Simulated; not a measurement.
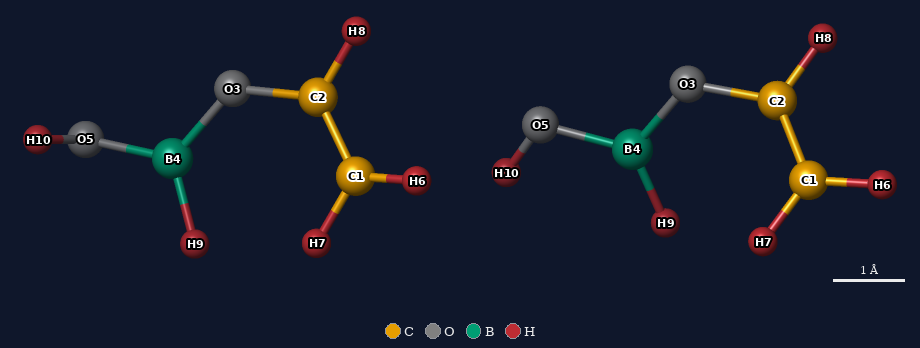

Two geometries of C2H5BO2 (coarse preliminary run), drawn at one scale. One is the start of a relaxation, the other its converged end. The picture is a ball-and-stick view, seen at a tilt.

Computed with an electronic-structure code, RKS PBE-D4/def2-SVP. Settings: force threshold 0.03 eV/Å; at most 200 steps.

Which geometry has the lower energy?

Answer. The right one is the relaxed one. The start comes from a force field. Over 12 geometry steps the energy falls by 1.073 eV. Largest force component: 3 eV/Å at the start, 0.012 eV/Å at the end. The atom that moves furthest after the best rigid fit is H10 (0.75 Å). Largest moves by element: H 0.75 Å, O 0.71 Å, B 0.17 Å, C 0.15 Å. Among the contacts that change: B4–O5 1.463 → 1.362 Å, C1–H6 1.030 → 1.099 Å, C2–O3 1.421 → 1.365 Å, O5–H10 1.012 → 0.972 Å. Bond angles that change, for instance: B4–O5–H10 101.4° → 111.3°, O3–B4–O5 124.1° → 115.8°, O5–B4–H9 115.8° → 123.2°. Among other motions, groups turn about B4–O5 by about 90°, C2–O3 by about 35°.

Cost: the run behind this (10 atoms in its input) needed 20 s of wall time on 2 threads of Arm Neoverse V2. The command was `dft run in.yaml --threads 2 --pin off --events-out ev --progress --plain --max-ram 4352MiB`. The host was shared, so the time is rough. The program was a development build.
